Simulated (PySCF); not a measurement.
## Excited-state calculation of C₆H₁₁B

The run: excited-state calculation of C₆H₁₁B, SMILES C=CBC1CCC1. Method and program: TDDFT PBE0/def2-SVPD, vertical, gas phase, core orbitals frozen in the response (PySCF 2.14.0).

The geometry comes from this level: GFN2-xTB.

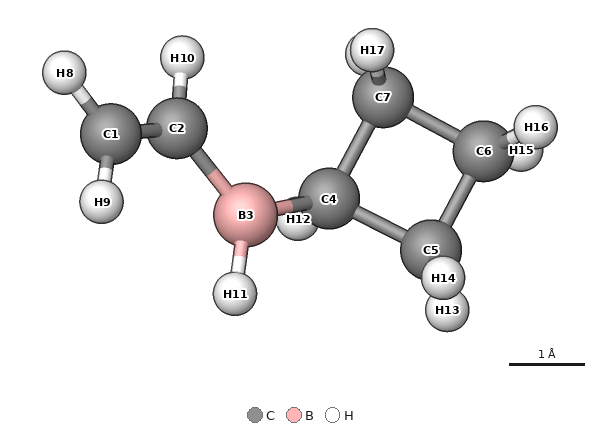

**Figure 1.** The input geometry (ball-and-stick view, seen at a tilt; atoms are numbered from 1 in the order of the input).

Key numbers:

- outcome: converged
- total energy: −259.546257 hartree
- HOMO: −7.87 eV
- LUMO: −1.70 eV
- dipole moment: 0.64 D
- mean polarisability: 85.27 a.u.
- lowest singlet excitation: 4.73 eV
- hardware: 1 CPU thread, shared host
- wall time: 43 s
- peak memory: 0.87 GiB

The input:
```
{"job": {"kind": "uv", "xc": "PBE0", "basis": "def2-SVPD", "nstates": 6, "ntriplets": 2}, "charge": 0, "multiplicity": 1}
C      3.339126     0.135256     0.155133
C      2.094921    -0.342708     0.125265
B      0.960481     0.261860    -0.737530
C     -0.514258    -0.264415    -0.601602
C     -1.689055     0.742225    -0.674879
C     -2.294412     0.118898     0.590029
C     -1.046511    -0.757295     0.765744
H      4.116965    -0.285863     0.775492
H      3.626737     0.985375    -0.443550
H      1.882169    -1.196228     0.761539
H      1.204130     1.114779    -1.504985
H     -0.653980    -1.045568    -1.357500
H     -2.308140     0.680734    -1.568215
H     -1.375749     1.776091    -0.540921
H     -3.200522    -0.453054     0.396676
H     -2.491046     0.817086     1.402011
H     -0.423275    -0.454078     1.605253
H     -1.236341    -1.826778     0.840384
```

The first line tells a small driver script what to run in PySCF; the rest is the geometry in Å.

Command:
```bash
OMP_NUM_THREADS=1 python <driver script> task.json out
```

The program's output:
```
coarse grid: 14424 points
cycle   1  E = -259.4540228896  dE =  6.424e-01  |g| = 4.102e-01  |ddm| = 6.499e+00
cycle   2  E = -259.4372387022  dE =  1.678e-02  |g| = 4.925e-01  |ddm| = 1.609e+00
cycle   3  E = -259.5029965111  dE = -6.576e-02  |g| = 7.777e-02  |ddm| = 8.217e-01
cycle   4  E = -259.5042617019  dE = -1.265e-03  |g| = 3.604e-02  |ddm| = 1.953e-01
cycle   5  E = -259.5045889991  dE = -3.273e-04  |g| = 9.628e-03  |ddm| = 7.383e-02
cycle   6  E = -259.5046131150  dE = -2.412e-05  |g| = 2.501e-03  |ddm| = 2.496e-02
cycle   7  E = -259.5046148230  dE = -1.708e-06  |g| = 3.235e-04  |ddm| = 4.378e-03
final grid: 137552 points
cycle   8  E = -259.5462355679  dE = -4.451e-05  |g| = 8.801e-03  |ddm| = 1.675e-01
cycle   9  E = -259.5462272410  dE =  8.327e-06  |g| = 1.057e-02  |ddm| = 3.100e-02
cycle  10  E = -259.5462565538  dE = -2.931e-05  |g| = 7.565e-04  |ddm| = 1.635e-02
cycle  11  E = -259.5462566979  dE = -1.441e-07  |g| = 1.807e-04  |ddm| = 2.241e-03
cycle  12  E = -259.5462567062  dE = -8.310e-09  |g| = 6.011e-05  |ddm| = 4.528e-04
cycle  13  E = -259.5462567070  dE = -8.030e-10  |g| = 3.089e-05  |ddm| = 1.754e-04
```

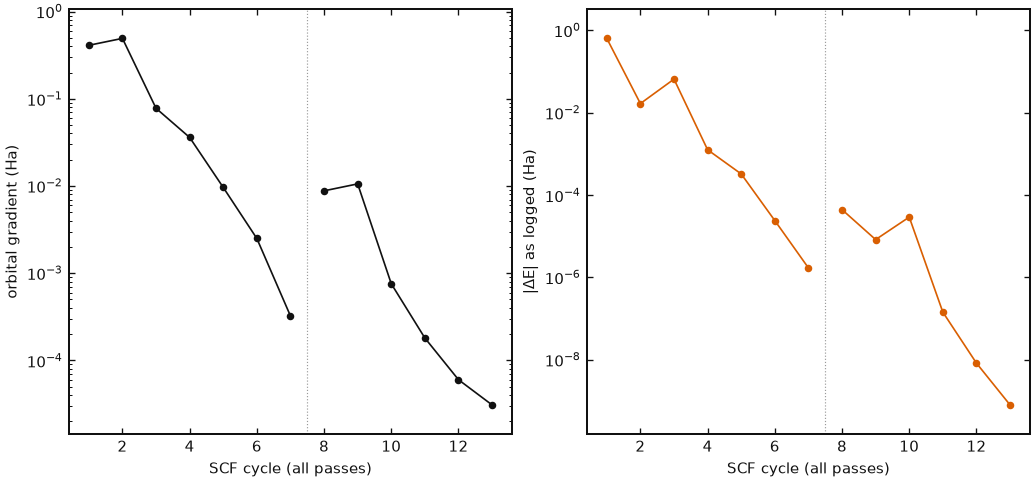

**Figure 2.** Convergence of the self-consistent field: orbital gradient and size of the energy change against the SCF cycle. The dotted line marks the change from a coarse to the final integration grid. The first 7 cycles use a coarse grid, the final grid takes over at cycle 8, and the field converges after 13 cycles in all.

```
converged SCF energy = -259.5462567070

Static polarisability (au): isotropic 85.271, principal 65.914 78.447 111.453

Singlet excitations
state   eV       nm        f      main configurations
  1   4.7304    262.1   0.00687   H->L 0.96
  2   5.0871    243.7   0.00253   H-2->L 0.58, H-1->L 0.28, H-4->L 0.12
  3   5.7449    215.8   0.19294   H-1->L 0.42, H-3->L 0.35, H-2->L 0.21
  4   5.9424    208.6   0.00141   H-4->L 0.81, H-2->L 0.12
  5   6.1517    201.5   0.21604   H-3->L 0.62, H-1->L 0.24
  6   7.0595    175.6   0.00422   H-5->L 0.77, H-6->L 0.13

Triplet excitations (Tamm-Dancoff, eV): 3.6982 4.3401
```

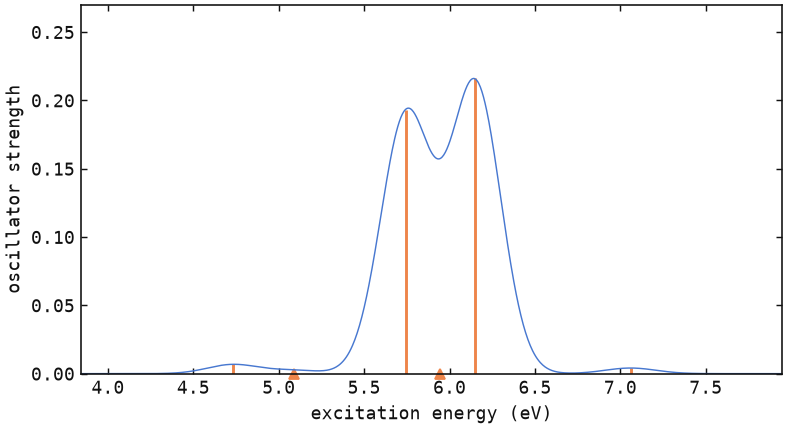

**Figure 3.** Computed excitations as sticks (degenerate states added up, dark ones marked on the axis), with a Gaussian envelope of 0.35 eV full width at half maximum, scaled to the tallest. Of the 6 states the lowest lies at 4.73 eV (f = 0.007); the strongest line is at 6.15 eV, or 202 nm (f = 0.216).

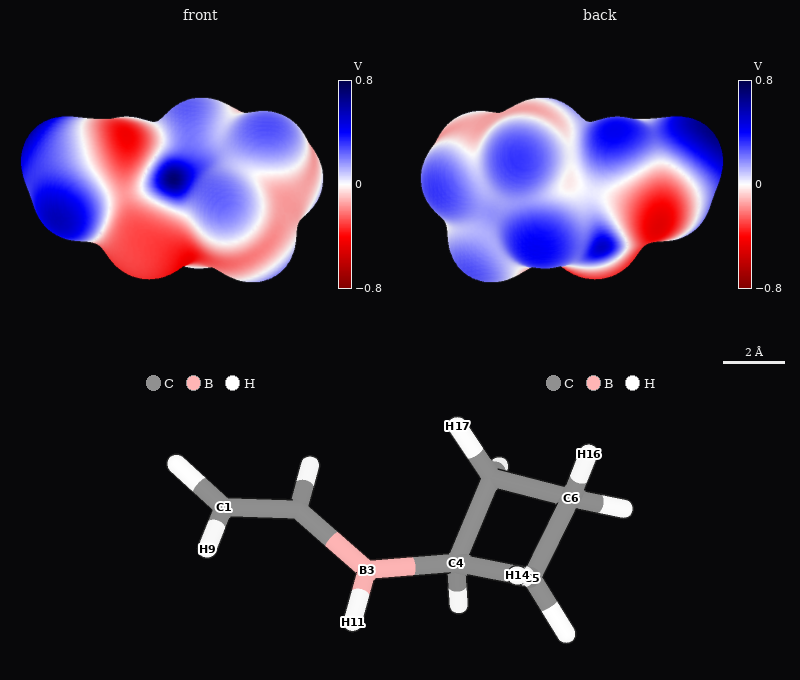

**Figure 4.** The molecular electrostatic potential painted on the density surface at 0.001 e/bohr³, seen at a tilt and from behind; red is negative and blue positive. The bare structure is drawn below in the same view.

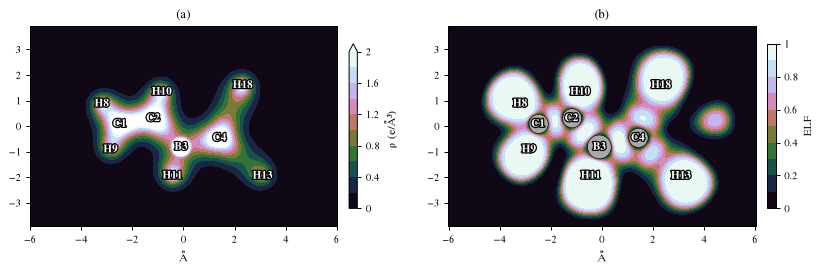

**Figure 5.** (a) electron density; (b) ELF on the plane of atoms C2, B3 and H11. Grey discs, where drawn, cover atomic cores. The section cuts through C, B and H sites. C–C (1.33 Å): ρ is about 2.3 e/Å³ halfway; the ELF peaks at about 0.95 between the atoms; a multiple bond by its length, whose ELF region spreads away from the axis. C–B (1.55 Å): ρ is about 1.5 e/Å³ halfway; the ELF peaks at about 1 between the atoms (a covalent bond). C–H (1.08 Å): ρ is about 2 e/Å³ halfway; the ELF climbs to about 1 towards the hydrogen, as it does in any bond to H (a covalent bond by its length).

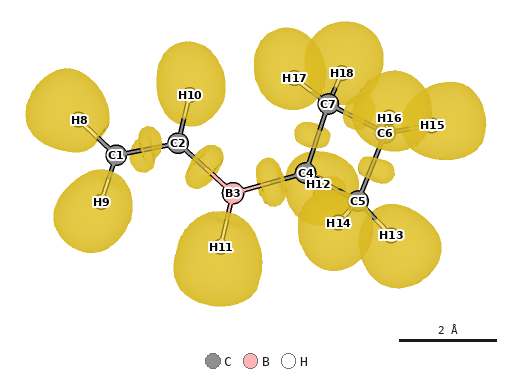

**Figure 6.** Isosurface of the electron localisation function at 0.85 (yellow), seen at an oblique angle. Core shells and regions of very low density are left out. Profiles from the grid: C–C (1.33 Å): the ELF peaks at about 0.95 between the atoms (a multiple bond by its length, whose ELF region spreads away from the axis).

Hardware used: one thread of Arm Neoverse V1. The machine was shared with other jobs.
